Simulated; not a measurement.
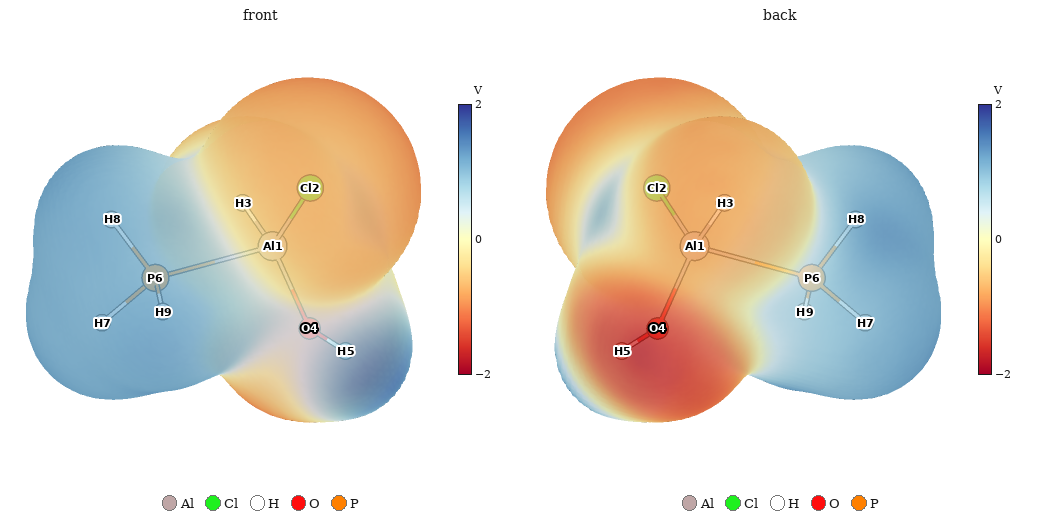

*AlClH5OP. The electrostatic potential painted on the density surface at 0.001 e/bohr³, seen from the front and from behind; the colour scale runs from red (negative) to blue (positive).*

Method: RKS PBE0/def2-SVP.

```json
{"atom": "Al", "x (Å)": "0.0243", "y (Å)": "-0.0106", "z (Å)": "0.0180"}
{"atom": "Cl", "x (Å)": "0.4482", "y (Å)": "-0.9967", "z (Å)": "1.8779"}
{"atom": "H", "x (Å)": "1.2329", "y (Å)": "0.4739", "z (Å)": "-0.8784"}
{"atom": "O", "x (Å)": "-1.4458", "y (Å)": "-0.4079", "z (Å)": "-0.7655"}
{"atom": "H", "x (Å)": "-2.1007", "y (Å)": "-1.0264", "z (Å)": "-0.4403"}
{"atom": "P", "x (Å)": "-0.5617", "y (Å)": "2.1724", "z (Å)": "1.2316"}
{"atom": "H", "x (Å)": "-1.0428", "y (Å)": "3.3329", "z (Å)": "0.5711"}
{"atom": "H", "x (Å)": "0.4777", "y (Å)": "2.7659", "z (Å)": "1.9914"}
{"atom": "H", "x (Å)": "-1.5454", "y (Å)": "2.0694", "z (Å)": "2.2466"}
```

> Describe the electrostatic potential map.

The most negative region (about −1.6 V) lies over O4, the most positive (about +1.5 V) over H5. O4 is a likely acceptor of a hydrogen bond.

Timing: the PBE0/def2-SVP relaxation behind this (9 atoms in its input) took 62 s on 2 threads of Arm Neoverse V1, with a peak memory of 0.19 GiB. The command was `dft run input.yaml --threads 2 --pin off --max-ram 3072MiB --backend cpu --events-out ev --progress --plain --runs-dir out`. The host was shared, so the time is rough. The program was a development build.
